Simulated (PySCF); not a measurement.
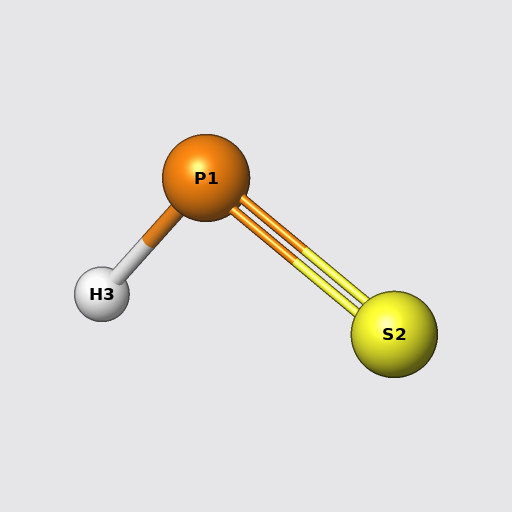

The geometry was computed by an optimisation with PBE0-D3(BJ)/def2-SVP. No frequency run is at hand to confirm it as a minimum. Method: B3LYP/pcJ-1 indirect spin-spin coupling, non-relativistic, gas phase (PySCF 2.14.0). Isotopes: 1H, 31P, 33S.

Give the spin–spin coupling constants of these pairs, with the number of bonds between them: P1/H3, P1/S2, S2/H3.

| pair | bonds apart | J (Hz) |
| --- | --- | --- |
| P1, H3 | 1 | −7.7 |
| P1, S2 | 1 | −310.7 |
| S2, H3 | 2 | −2.2 |

The B3LYP/pcJ-1 indirect spin-spin coupling run behind this (3 atoms in its input) took 1.2 s (wall time) on one thread (processor not recorded).
